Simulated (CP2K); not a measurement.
**CH3ClOSi (SMILES ClC1O[SiH2]1): GFN2-xTB**

Aim: the vertical ionisation energy of CH3ClOSi at GFN2-xTB, from 2 runs. 

Program for the calculation: CP2K 2026.2.

2 further runs of the same task are left out: 2 that didn't finish.

### Step 1. Starting point

CH3ClOSi: 7 atoms, total charge 0, spin state singlet. As SMILES, `ClC1O[SiH2]1`. The shape is that of a GFN2-xTB optimisation.

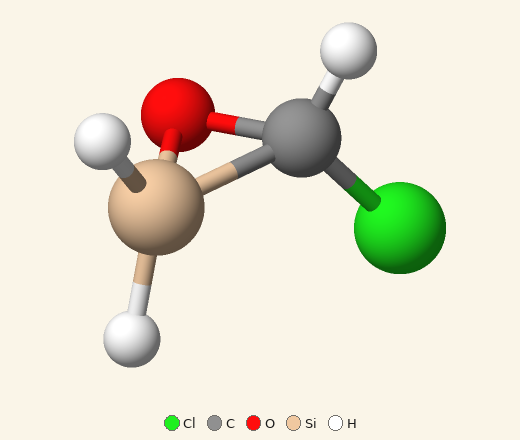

The structure, seen from a chosen angle (chlorine green, carbon grey, oxygen red, silicon light orange, hydrogen white).

### Step 2. A single-point energy at GFN2-xTB

job.inp

```
&GLOBAL
    PROJECT_NAME job
    RUN_TYPE ENERGY
    PRINT_LEVEL MEDIUM
&END GLOBAL

&FORCE_EVAL
    METHOD Quickstep
    &DFT
        CHARGE 0
        MULTIPLICITY 1
        # Quickstep
        &QS
            METHOD XTB
            EPS_DEFAULT 1.0E-10
            &XTB
                GFN_TYPE TBLITE
                &TBLITE
                    METHOD GFN2
                &END TBLITE
                CHECK_ATOMIC_CHARGES F
            &END XTB
        &END QS
        &POISSON
            PERIODIC NONE
            POISSON_SOLVER ANALYTIC
        &END POISSON
        # SCF settings
        &SCF
            SCF_GUESS ATOMIC
            EPS_SCF 1.0E-07
            MAX_SCF 150
            ADDED_MOS 8
            &DIAGONALIZATION
                ALGORITHM STANDARD
            &END DIAGONALIZATION
            &MIXING
                METHOD DIRECT_P_MIXING
                ALPHA 0.4
            &END MIXING
            &SMEAR ON
                METHOD FERMI_DIRAC
                ELECTRONIC_TEMPERATURE [K] 300
            &END SMEAR
        &END SCF
        # extra output
        &PRINT
            &MOMENTS
                PERIODIC F
                REFERENCE COM
                MAX_MOMENT 1
            &END MOMENTS
            &MO ON
                ENERGIES T
                OCCUPATION_NUMBERS T
                NDIGITS 6
                &EACH
                    QS_SCF 0
                &END EACH
                ADD_LAST NUMERIC
            &END MO
            &HIRSHFELD OFF
            &END HIRSHFELD
        &END PRINT
    &END DFT
    &SUBSYS
        # vacuum box
        &CELL
            ABC [angstrom] 13.1 13.5 12.3
            PERIODIC NONE
        &END CELL
        &COORD
            UNIT bohr
            Cl    -1.3344112    -3.1700534     2.5657945
            C      0.7105559    -1.2182875     0.8516996
            O      0.2166571    -1.2329896    -1.8191638
            Si    -0.4777039     1.6354068    -0.8080469
            H      2.6575596    -1.6691384     1.2796658
            H     -3.1456192     2.1413998    -0.5510630
            H      1.3729427     3.5136623    -1.5188863
        &END COORD
        &TOPOLOGY
            &CENTER_COORDINATES
            &END CENTER_COORDINATES
        &END TOPOLOGY
    &END SUBSYS
&END FORCE_EVAL
```

The run is started by

```
$ OMP_NUM_THREADS=1 cp2k.psmp -i job.inp > job.out 2>&1
```

The log of the run:

```text
CP2K| version string:                                       CP2K version 2026.2
[...]
 GLOBAL| Method name                                                        CP2K
[...]
 GLOBAL| Run type                                                         ENERGY
[...]
                             - Atoms:                                          7
[...]
                             - Spherical basis functions:                     29
[...]
 Number of electrons:                                                         24
[...]
  *** SCF run converged in    25 steps ***
[...]
  Fermi energy:                                                -0.27499433118100
[...]
 TB_DIPOLE| Moment [Debye]          0.32964562       4.03965348      -0.12699813
 TB_DIPOLE| Derivative [a.u.]       0.00000000       0.00000000       0.00000000
[...]
 ENERGY| Total FORCE_EVAL ( QS ) energy [hartree]            -14.005240855769140
[...]
```

It took 1.2 s on 1 thread of AMD EPYC 7R43 (Zen 3), shared host; peak memory 0.18 GiB.

### Step 3. The doublet cation, same level

job.inp

```
&FORCE_EVAL
  METHOD QS
  &DFT
    CHARGE 1
    MULTIPLICITY 2
    SPIN_POLARIZED T
    # Quickstep
    &QS
      METHOD XTB
      EPS_DEFAULT 1.0E-10
      &XTB
        GFN_TYPE TBLITE
        &TBLITE
          METHOD GFN2
        &END TBLITE
        CHECK_ATOMIC_CHARGES F
      &END XTB
    &END QS
    # no periodic images
    &POISSON
      PERIODIC NONE
      POISSON_SOLVER ANALYTIC
    &END POISSON
    &SCF
      SCF_GUESS ATOMIC
      EPS_SCF 1.0E-07
      MAX_SCF 150
      ADDED_MOS 8
      &DIAGONALIZATION
        ALGORITHM STANDARD
      &END DIAGONALIZATION
      &MIXING
        METHOD DIRECT_P_MIXING
        ALPHA 0.4
      &END MIXING
      &SMEAR ON
        METHOD FERMI_DIRAC
        ELECTRONIC_TEMPERATURE [K] 300
      &END SMEAR
    &END SCF
    &PRINT
      &MOMENTS
        PERIODIC F
        REFERENCE COM
        MAX_MOMENT 1
      &END MOMENTS
      &MO ON
        ENERGIES T
        OCCUPATION_NUMBERS T
        NDIGITS 6
        &EACH
          QS_SCF 0
        &END EACH
        ADD_LAST NUMERIC
      &END MO
      &HIRSHFELD OFF
      &END HIRSHFELD
    &END PRINT
  &END DFT
  &SUBSYS
    # vacuum box
    &CELL
      ABC [angstrom] 13.1 13.5 12.3
      PERIODIC NONE
    &END CELL
    &COORD
      UNIT bohr
      Cl    -1.3344112    -3.1700534     2.5657945
      C      0.7105559    -1.2182875     0.8516996
      O      0.2166571    -1.2329896    -1.8191638
      Si    -0.4777039     1.6354068    -0.8080469
      H      2.6575596    -1.6691384     1.2796658
      H     -3.1456192     2.1413998    -0.5510630
      H      1.3729427     3.5136623    -1.5188863
    &END COORD
    &TOPOLOGY
      &CENTER_COORDINATES
      &END CENTER_COORDINATES
    &END TOPOLOGY
  &END SUBSYS
&END FORCE_EVAL

&GLOBAL
  PROJECT job
  RUN_TYPE ENERGY
  PRINT_LEVEL MEDIUM
&END GLOBAL
```

The run is started by

```
$ OMP_NUM_THREADS=1 cp2k.psmp job.inp > job.out
```

The log of the run:

```text
CP2K| version string:                                       CP2K version 2026.2
[...]
 GLOBAL| Method name                                                        CP2K
[...]
 GLOBAL| Run type                                                         ENERGY
[...]
                             - Atoms:                                          7
[...]
                             - Spherical basis functions:                     29
[...]
 Number of electrons:                                                         12
[...]
  *** SCF run converged in    29 steps ***
[...]
  Fermi energy:                                                -0.61935287695006
[...]
 TB_DIPOLE| Moment [Debye]          0.74939492       4.81569270      -0.04090142
 TB_DIPOLE| Derivative [a.u.]       0.00000000       0.00000000       0.00000000
[...]
 ENERGY| Total FORCE_EVAL ( QS ) energy [hartree]            -13.506877312512486
[...]
```

Wall time 1.3 s (1 thread of AMD EPYC 7R43 (Zen 3), shared host); peak memory 0.18 GiB.

### Step 4. Results

Level: GFN2-xTB.

| quantity | value |
| --- | --- |
| singlet CH3ClOSi: total energy | -14.00524 Eh |
| singlet CH3ClOSi: dipole moment (from atomic charges alone) | 4.06 D |
| singlet CH3ClOSi: HOMO energy | -10.49 eV |
| singlet CH3ClOSi: LUMO energy | -6.59 eV |
| singlet CH3ClOSi: HOMO–LUMO gap | 3.90 eV |
| doublet cation: total energy | -13.50688 Eh |
| doublet cation: HOMO energy (highest over α and β) | -17.00 eV |
| doublet cation: LUMO energy (lowest over α and β) | -16.71 eV |
| vertical ionisation energy (to the doublet cation) | 13.561 eV |

In words: The vertical ionisation energy comes to 13.56 eV (1308 kJ/mol). No empirical shift is applied, and without it xTB methods put this difference several eV too high. The dipole (singlet CH3ClOSi) comes from point charges on the atoms alone, without atomic dipoles, so it is partial.
